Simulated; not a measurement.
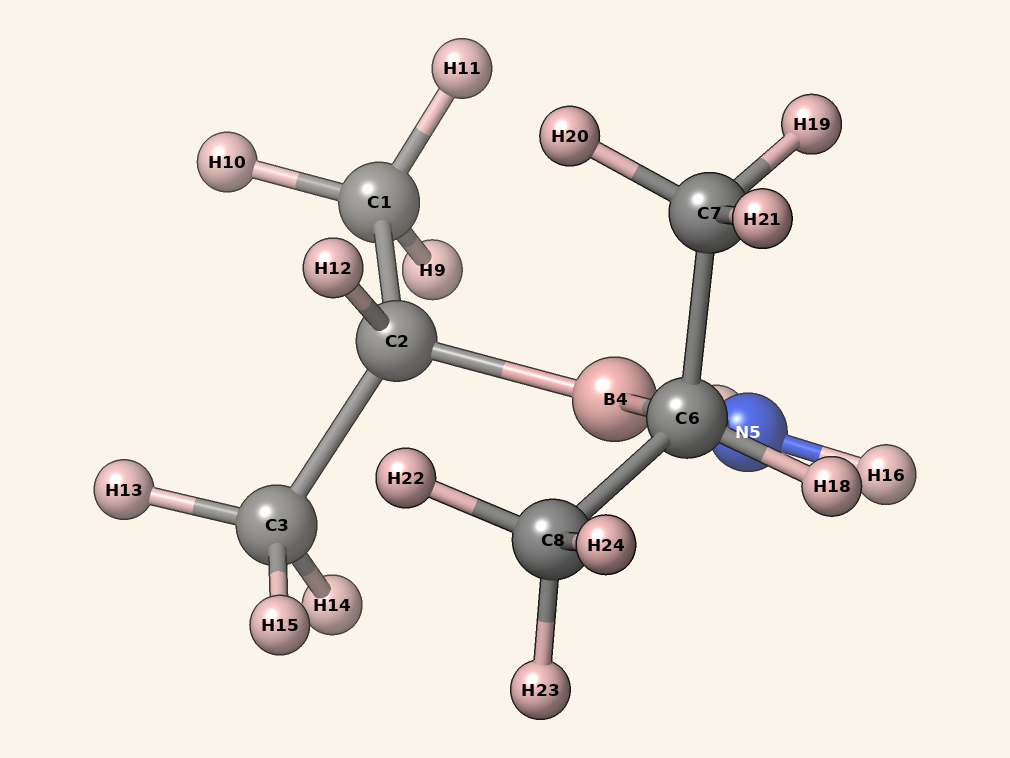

B4 lies behind C6. The molecule seen a little off the C6–B4 bond, C6 in front. Distant atoms are faded towards the background colour. The computed structure is the end point of a PBE0-D4/def2-TZVP optimisation. No frequency run is at hand to confirm it as a minimum.

What is the torsion angle C7–C6–B4–N5? The sign is positive where the front bond must turn clockwise to cover the back bond.

Answer. 105°, anticlinal.

The PBE0-D4/def2-TZVP relaxation behind this took 28 s of wall time on one NVIDIA H100 GPU, with 4 threads of AMD EPYC 7R13. Shared host and GPU; development build.
